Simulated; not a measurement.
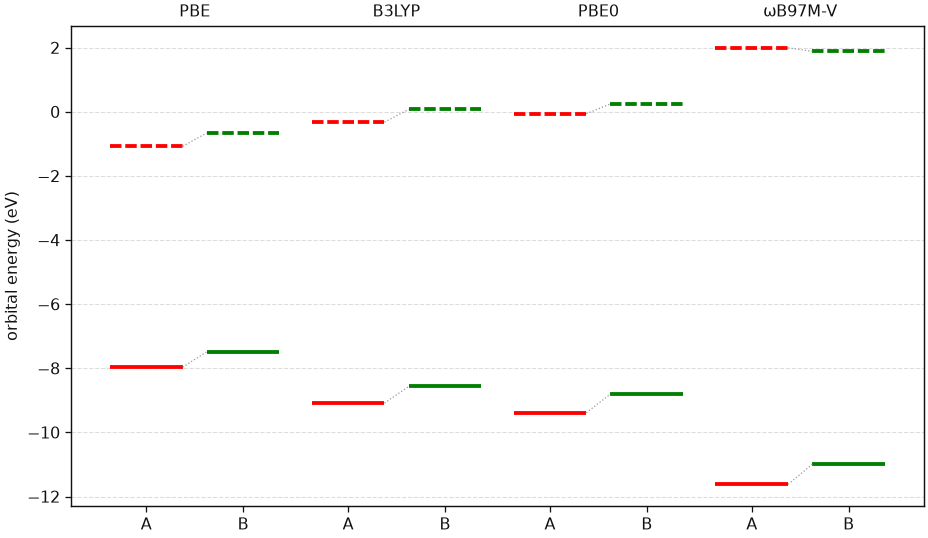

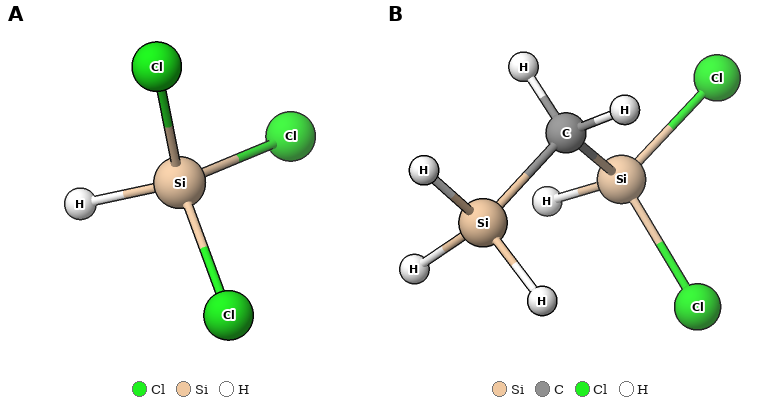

One change: A, SiHCl₃ (SMILES Cl[SiH](Cl)Cl), becomes B, CH₆Cl₂Si₂ (SMILES [SiH3]C[SiH](Cl)Cl). Cl on Si is replaced by CH₅Si (bound through C). HOMO (solid) and LUMO (dashed) computed in def2-TZVPP at PBE0-D4/def2-TZVP geometries, both minima by their frequencies, gas phase. Empty levels above zero depend strongly on the basis.

### What does the change do to HOMO and LUMO?

PBE: the HOMO rises by 0.48 eV, the LUMO rises by 0.42 eV, and the separation goes from 6.89 to 6.83 eV. B3LYP: the HOMO rises by 0.52 eV, the LUMO rises by 0.40 eV, and the separation goes from 8.76 to 8.64 eV. PBE0: the HOMO rises by 0.59 eV, the LUMO rises by 0.31 eV, and the separation goes from 9.33 to 9.05 eV. ωB97M-V: the HOMO rises by 0.63 eV, the LUMO falls by 0.11 eV, and the separation goes from 13.62 to 12.88 eV.

### Do the functionals agree on the effect?

Not on every direction; the HOMO shift lies between 0.48 and 0.63 eV and the LUMO shift between −0.11 and 0.42 eV, while the separations themselves differ by up to 6.7 eV between functionals.

Caveats: one conformer of each flexible molecule.
